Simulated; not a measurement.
# SiS₂, GeS₂ and SnS₂ side by side

SiS₂, GeS₂ and SnS₂ in single layers of one structure, each computed with PBE. They differ in one element alone, Si, Ge and Sn, which stand in one column of the periodic table. Each panel has its zero at its own valence-band top.

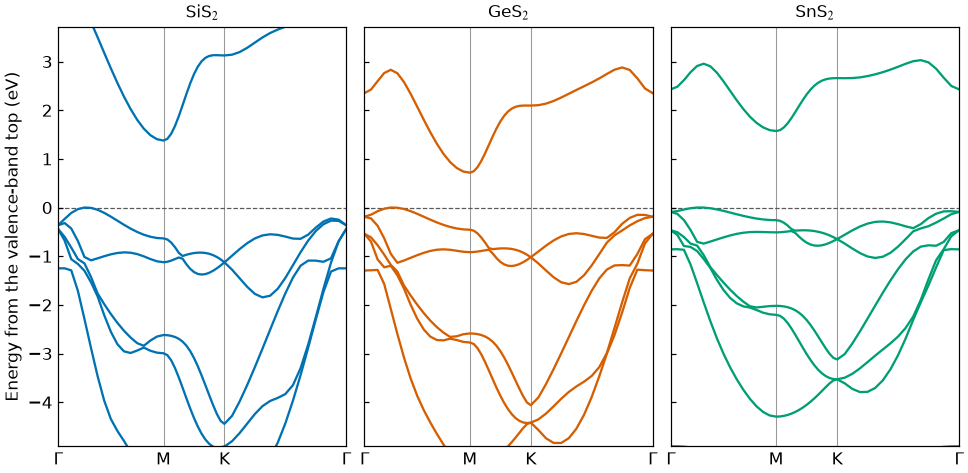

```
compound  a (Å)  gap on the path (eV)      kind                                     valence top  conduction bottom
    SiS₂   3.27                  1.38  indirect  between Γ and M (about 25 % of the way from Γ)                  M
    GeS₂   3.41                  0.72  indirect  between Γ and M (about 25 % of the way from Γ)                  M
    SnS₂   3.67                  1.57  indirect  between Γ and M (about 25 % of the way from Γ)                  M
```

The gap doesn't follow the column: SiS₂ has 1.38 eV, GeS₂ has 0.72 eV and SnS₂ has 1.57 eV. All three gaps are indirect on this path. Spin–orbit coupling is left out, which matters most for the heaviest of them.

Measured cost of the runs behind these results (SCF, bands and DOS, PBE-D3(BJ), 3 atoms, k-mesh 18×18×1, cutoff 420 eV), on shared hosts:

| formula | hardware | wall time |
| --- | --- | --- |
| SiS2 | 2 threads of AMD EPYC 9R45 (Zen 5) | 2.9 s |
| GeS2 | 2 threads of Intel Xeon Platinum 8259CL at 2.50GHz (Skylake/Cascade Lake) | 13 s |
| SnS2 | 2 threads of AMD EPYC 9R45 (Zen 5) | 3.8 s |
